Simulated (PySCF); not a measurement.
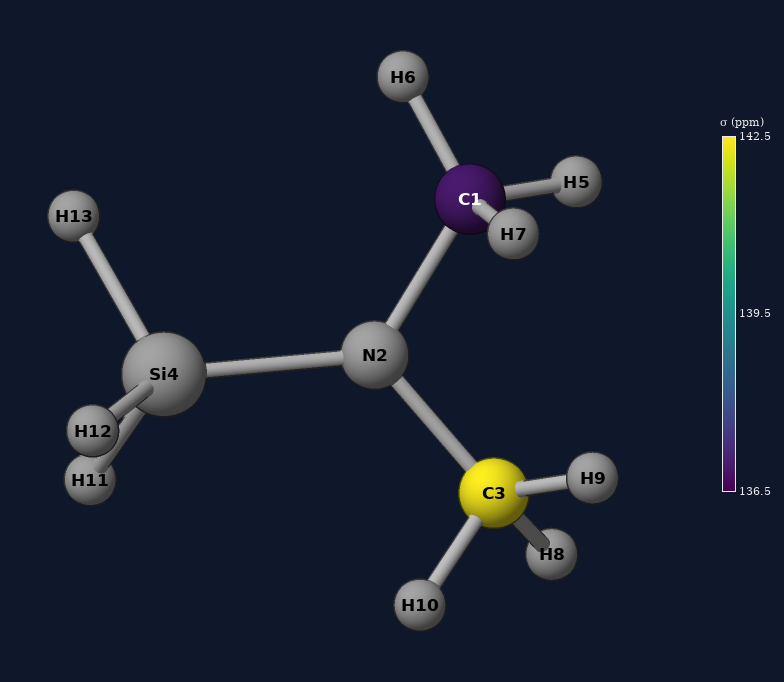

Atoms are coloured by their isotropic NMR shieldings (C only, the others grey). Geometry: a frame of a GFN2-xTB molecular-dynamics simulation, not a minimum. Properties computed with GIAO PBE0/pcSseg-1 NMR shielding, non-relativistic, gas phase (PySCF 2.14.0).

List the isotropic NMR shieldings of the C atoms.

```csv
atom,σ (ppm)
C1,136.9
C3,142.4
```

Cost: the PBE0/pcSseg-1 NMR shielding run behind this (13 atoms in its input) took 22 s of wall time on one thread (processor not recorded).
